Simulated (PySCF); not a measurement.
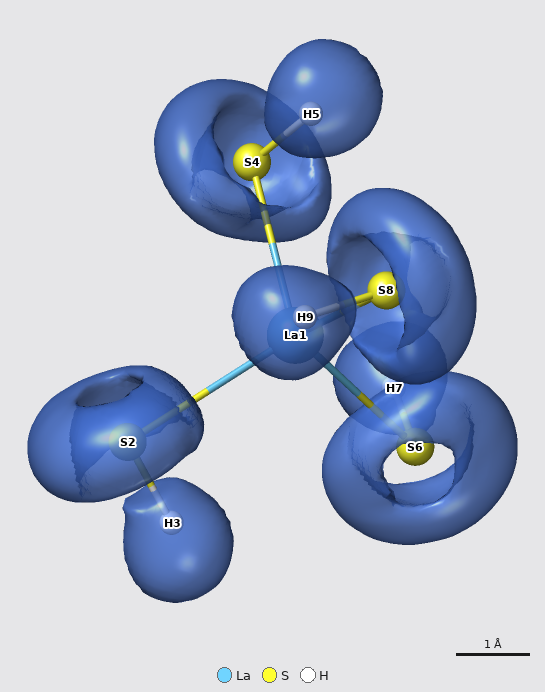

H$_{4}$LaS$_{4}$ (charge −1). Isosurface of the ELF at 0.85 (blue), seen at an oblique angle. Only the valence region is drawn (cores and ρ < 0.01 e/Å³ removed).

Core potentials replace the inner electrons of La.

Level of theory: RKS PBE0, La lcecp-1-SVP with ECP46, S def2-SVP, H def2-SVP; non-relativistic Hamiltonian with scalar-relativistic core potentials where named; density fitting (PySCF 2.14.0).

```xyz
9

La    0.0000    0.0000    0.0000
S     1.7569    1.4979    1.5726
H     2.7901    1.0731    0.8059
S    -1.7569   -1.4979    1.5726
H    -2.7901   -1.0731    0.8059
S     1.4978   -1.7569   -1.5726
H     1.0728   -2.7900   -0.8059
S    -1.4978    1.7569   -1.5726
H    -1.0728    2.7900   -0.8059
```

### What do the ELF domains correspond to?

The surface consists of four regions around hydrogen nuclei and four regions wrapped around S (the valence shell of each).

Values along some short contacts:
La–S (2.79 Å): the ELF peaks at about 0.90 in the valence shell of S, 0.9 Å from its nucleus, and is about 0.30 at the midpoint; a closed-shell, largely ionic contact. S–H (1.35 Å): the ELF climbs to about 1 towards the hydrogen, as it does in any bond to H.

The PySCF run behind this (9 atoms in its input) needed 25 s on 2 threads of AMD EPYC 7R43 (Zen 3). The host was shared, so the time is rough.
